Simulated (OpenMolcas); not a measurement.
Excited-state calculation, with input and output: CF4 (part 1 of 4)

System: CF4, SMILES FC(F)(F)F.
Method: CASSCF/ANO-S-VDZP (OpenMolcas 26.06).

The geometry comes from this level: PBE0-D4/def2-TZVP.

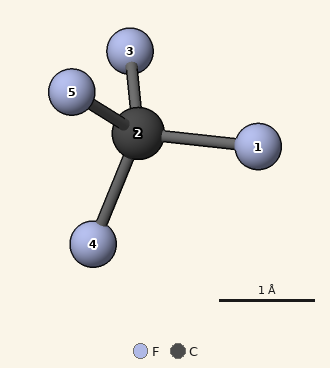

Fig. 1: The structure (ball-and-stick view, seen at a tilt; atoms are numbered from 1 in the order of the input). Bond lengths as drawn: C–F 1.32 Å.

**Key numbers**

- outcome: converged
- total energy: −435.744825 hartree
- CASSCF energy: −435.744825 hartree
- basis functions: 70
- lowest singlet excitation: 15.78 eV
- hardware: 1 thread of Intel Xeon @ 2.50GHz (Skylake/Cascade Lake), 176 GiB of memory available, shared host
- wall time: 8.1 s
- peak memory: 0.084 GiB

**The input**
```
&GATEWAY
 Coord
 5
 angstrom
 F       -0.850100       0.025300       0.989500
 C        0.010000      -0.014700      -0.008300
 F        1.157500      -0.501300       0.420100
 F       -0.464000      -0.786000      -0.966200
 F        0.196600       1.203000      -0.476700
 Basis
 ANO-S-VDZP
 Group
 NoSym
 RICD

&SEWARD

&RASSCF
 FileOrb
 $CurrDir/step2.RasOrb
 Spin
 1
 Nactel
 6 0 0
 Inactive
 18
 Ras2
 6
 CIRoot
 4 4 1
 OrbListing
 Few

&RASSI
 NrOfJobIphs
 1 all
```

Run as:
```bash
export MOLCAS_MEM=1860
pymolcas step7.inp > step7.log
```

**Log**
```
--- Start Module: gateway ---

                                              &GATEWAY

                       available to each process: 1.9 GB of memory, 1 thread

++    Symmetry information:
      ---------------------

                    Character Table for C1

                             E
                    a        1  x, y, xy, Rz, z, xz, Ry, yz, Rx, I
--

++    Basis set information:
      ----------------------

      Basis set label: F.ANO-S...3S2P1D.

      Electronic valence basis set:
      ------------------
      Associated Effective Charge   9.000000 au
      Associated Actual Charge      9.000000 au
      Nuclear Model: Point charge

      Shell  nPrim  nBasis  Cartesian Spherical Contaminant
         s      10       3        X
         p       6       2        X
         d       3       1                 X

      Basis set label: C.ANO-S...3S2P1D.

      Electronic valence basis set:
      ------------------
      Associated Effective Charge   6.000000 au
      Associated Actual Charge      6.000000 au
      Nuclear Model: Point charge

      Shell  nPrim  nBasis  Cartesian Spherical Contaminant
         s      10       3        X
         p       6       2        X
         d       3       1                 X

      Basis set label: F.ANO-S...3S2P1D.

      Electronic valence basis set:
      ------------------
      Associated Effective Charge   9.000000 au
      Associated Actual Charge      9.000000 au
      Nuclear Model: Point charge

      Shell  nPrim  nBasis  Cartesian Spherical Contaminant
         s      10       3        X
         p       6       2        X
         d       3       1                 X
--

++    Molecular structure info:
      -------------------------

                    ************************************************
                    **** Cartesian Coordinates / bohr, angstrom ****
                    ************************************************

     Center  Label                x              y              z                     x              y              z
        1      F1              -1.606456       0.047810       1.869884             -0.850100       0.025300       0.989500
        2      C2               0.018897      -0.027779      -0.015685              0.010000      -0.014700      -0.008300
        3      F3               2.187358      -0.947320       0.793874              1.157500      -0.501300       0.420100
        4      F4              -0.876833      -1.485325      -1.825853             -0.464000      -0.786000      -0.966200
        5      F5               0.371520       2.273341      -0.900832              0.196600       1.203000      -0.476700

                    ***************************************
                    *    InterNuclear Distances / bohr    *
                    ***************************************

               1 F1            2 C2            3 F3            4 F4            5 F5
    1 F1       0.000000
    2 C2       2.490554        0.000000
    3 F3       4.067076        2.490615        0.000000
    4 F4       4.067103        2.490679        4.067147        0.000000
    5 F5       4.067216        2.490578        4.067180        4.067138        0.000000

                    *******************************************
                    *    InterNuclear Distances / angstrom    *
                    *******************************************

               1 F1            2 C2            3 F3            4 F4            5 F5
    1 F1       0.000000
    2 C2       1.317944        0.000000
    3 F3       2.152204        1.317977        0.000000
    4 F4       2.152218        1.318011        2.152242        0.000000
    5 F5       2.152278        1.317957        2.152259        2.152237        0.000000

                    **************************************
                    *    Valence Bond Angles / degree    *
                    **************************************
                          Atom centers                 Phi
                      1 F1       2 C2       3 F3       109.47
                      1 F1       2 C2       4 F4       109.47
                      1 F1       2 C2       5 F5       109.48
                      3 F3       2 C2       4 F4       109.47
                      3 F3       2 C2       5 F5       109.47
                      4 F4       2 C2       5 F5       109.47
--

            Nuclear Potential Energy            206.22005516 au

--- Stop Module: gateway /rc=_RC_ALL_IS_WELL_ ---

--- Start Module: seward ---

                                              &SEWARD

                       available to each process: 1.9 GB of memory, 1 thread

               SEWARD will generate:
                  Multipole Moment integrals up to order  2
                  Kinetic Energy integrals
                  Nuclear Attraction integrals (point charge)
                  One-Electron Hamiltonian integrals
                  Velocity integrals
                  Orbital angular momentum around (  0.0189  -0.0279  -0.0157 )
                  Velocity quadrupole around (  0.0189  -0.0279  -0.0157 )
                  RI decomposed two-electron repulsion integrals stored Cholesky style
                   - acCD auxiliary basis
                   - CD Threshold:   1.00E-04

                   Integrals are discarded if absolute value <: 1.00E-14
                   Integral cutoff threshold is set to       <: 1.00E-16

            Nuclear Potential Energy            206.22005516 au

      Basis set specifications :
      Symmetry species         a
      Basis functions           70

--- Stop Module: seward /rc=_RC_ALL_IS_WELL_ ---
--- Module seward spent 1 second ---

--- Start Module: rasscf ---

                                              &RASSCF

                       available to each process: 1.9 GB of memory, 1 thread

      Header of the ONEINT file:
      --------------------------

      OrdInt status: non-squared

      Cartesian coordinates in angstrom:
      -----------------------------------------------------
      No.  Label        X            Y            Z
      -----------------------------------------------------
       1   F1        -0.85010000   0.02530000   0.98950000
       2   C2         0.01000000  -0.01470000  -0.00830000
       3   F3         1.15750000  -0.50130000   0.42010000
       4   F4        -0.46400000  -0.78600000  -0.96620000
       5   F5         0.19660000   1.20300000  -0.47670000
      -----------------------------------------------------
      Nuclear repulsion energy =  206.22005516

++    Wave function specifications:
      -----------------------------

      Number of closed shell electrons          36
      Number of electrons in active shells       6
      Max number of holes in RAS1 space          0
      Max nr of electrons in RAS3 space          0
      Number of inactive orbitals               18
      Number of active orbitals                  6
      Number of secondary orbitals              46
      Spin quantum number                      0.0
      State symmetry                             1
--

++    Orbital specifications:
      -----------------------

      Symmetry species                           1
                                                 a
      Frozen orbitals                            0
      Inactive orbitals                         18
      Active orbitals                            6
      RAS1 orbitals                              0
      RAS2 orbitals                              6
      RAS3 orbitals                              0
      Secondary orbitals                        46
      Deleted orbitals                           0
      Number of basis functions                 70
--

++    CI expansion specifications:
      ----------------------------

      Number of CSFs                           175
      Number of spin combinations              210
      Number of determinants                   400
      Number of root(s) required                 4
      Root chosen for geometry opt.              4
      CI roots used                              1     2     3     4
      weights                                0.250 0.250 0.250 0.250
      highest root included in the CI            4
      max. size of the explicit Hamiltonian    175
--

++    Optimization specifications:
      ----------------------------

      RASSCF algorithm: LK RI/DF
      Maximum number of macro iterations       200
      Maximum number of SX iterations          100
      Threshold for RASSCF energy            1.000E-08
      Threshold for max MO rotation          1.000E-01
      Threshold for max BLB element          1.000E-04
      Level shift parameter                  5.000E-01
      Make Quasi-Newton update
--

      The MO-coefficients are taken from the file:
      step2.RasOrb
      Title: RASSCF average (pseudo-natural) orbitals

      Total molecular charge    0.00

      ************************************************************************************************************************
      *                                            Wave function control section                                             *
      ************************************************************************************************************************

                                         RASSCF iterations: Energy and convergence statistics
                                         ----------------------------------------------------

          iter iter root      energy       change     param      element    value   shift minimum  type update hh:mm:ss
 Nr of preliminary CI iterations:   1
        1   1    4    0  -435.29614781    0.00E+00   1.87E-05   13  25 1 -5.01E-06   0.37   0.00    SX    NO    0:00:00
        2   1    4    0  -435.29614781   -9.19E-10   1.50E-05   12  24 1 -3.01E-06   0.37   0.00    SX    NO    0:00:00
        3   1    3    0  -435.29614781   -4.25E-10  -1.36E-05   23  27 1  2.16E-06   0.37   0.00    SX    NO    0:00:00
        4   1    3    0  -435.29614781   -2.56E-10  -1.22E-05   23  27 1  1.94E-06   0.37   0.00    SX    NO    0:00:00
      Convergence after  4 iterations
        5   1    3    0  -435.29614781   -1.87E-10  -1.22E-05   23  27 1  1.76E-06   0.37   0.00    SX    NO    0:00:00

      ************************************************************************************************************************
                                                      Wave function printout:
                       occupation of active orbitals, and spin coupling of open shells (u,d: Spin up or down)
      ************************************************************************************************************************

      Note: transformation to natural orbitals
      has been made, which may change the order of the CSFs.

      printout of CI-coefficients larger than  0.05 for root  1
      energy=    -435.744825
      conf/sym  111111     Coeff  Weight
             1  222000  -0.99013 0.98036
             5  2u2d00   0.07352 0.00541
             7  2u200d  -0.05524 0.00305
            29  202200   0.06944 0.00482

      printout of CI-coefficients larger than  0.05 for root  2
      energy=    -435.164910
      conf/sym  111111     Coeff  Weight
             2  22ud00  -0.10092 0.01019
             4  22u00d  -0.52921 0.28006
             8  u22d00   0.64093 0.41079
            10  u2200d   0.52554 0.27619
            48  2uud0d  -0.05708 0.00326
           106  u0220d  -0.05279 0.00279

      printout of CI-coefficients larger than  0.05 for root  3
      energy=    -435.148615
      conf/sym  111111     Coeff  Weight
             2  22ud00   0.55621 0.30937
             4  22u00d  -0.05861 0.00344
             8  u22d00   0.54063 0.29228
            10  u2200d  -0.61070 0.37295
            17  2ud200   0.05993 0.00359
            35  ud2200   0.06808 0.00463
            38  ud2u0d  -0.05467 0.00299

      printout of CI-coefficients larger than  0.05 for root  4
      energy=    -435.126241
      conf/sym  111111     Coeff  Weight
             9  u220d0  -0.98419 0.96863
            18  2udud0  -0.05278 0.00279
            36  ud2ud0  -0.05154 0.00266
            47  2uudd0   0.08549 0.00731
            50  u2udd0  -0.07163 0.00513
           104  u022d0   0.05493 0.00302

      Natural orbitals and occupation numbers for root  1
      sym 1:   1.999418   1.980407   1.997658   0.020129   0.000039   0.002350

      Natural orbitals and occupation numbers for root  2
      sym 1:   1.106633   1.978064   1.897072   0.116771   0.000263   0.901196

      Natural orbitals and occupation numbers for root  3
      sym 1:   1.113158   1.990705   1.886003   0.895856   0.000144   0.114134

      Natural orbitals and occupation numbers for root  4
      sym 1:   1.012769   1.974292   1.979133   0.028260   1.000000   0.005547

      ************************************************************************************************************************
      *                                                    Final results                                                     *
      ************************************************************************************************************************

++    Final optimization conditions:
      ------------------------------

      Average CI energy                            -435.29614781
      RASSCF energy for state  4                   -435.12624145
      Super-CI energy                                -0.00000000
      RASSCF energy change                           -0.00000000
      Max change in MO coefficients              -1.342E-05
      Max non-diagonal density matrix element    -1.221E-05
      Maximum BLB matrix element                  1.757E-06
      (orbital pair  23,  27 in symmetry   1)
      Norm of electronic gradient            2.262E-01
--

      Final state energy(ies):
      ------------------------

::    RASSCF root number  1 Total energy:   -435.74482467
::    RASSCF root number  2 Total energy:   -435.16491011
::    RASSCF root number  3 Total energy:   -435.14861502
::    RASSCF root number  4 Total energy:   -435.12624145

++    Molecular orbitals:
      -------------------

      Pseudonatural active orbitals and approximate occupation numbers

      Molecular orbitals for symmetry species 1: a

      Orbital                 1         2         3         4         5         6         7         8         9        10
      Energy           -26.4528  -26.4447  -26.3450  -26.3449  -11.5429   -1.8135   -1.7052   -1.6693   -1.6399   -1.0150
      Occ. No.           2.0000    2.0000    2.0000    2.0000    2.0000    2.0000    2.0000    2.0000    2.0000    2.0000
```
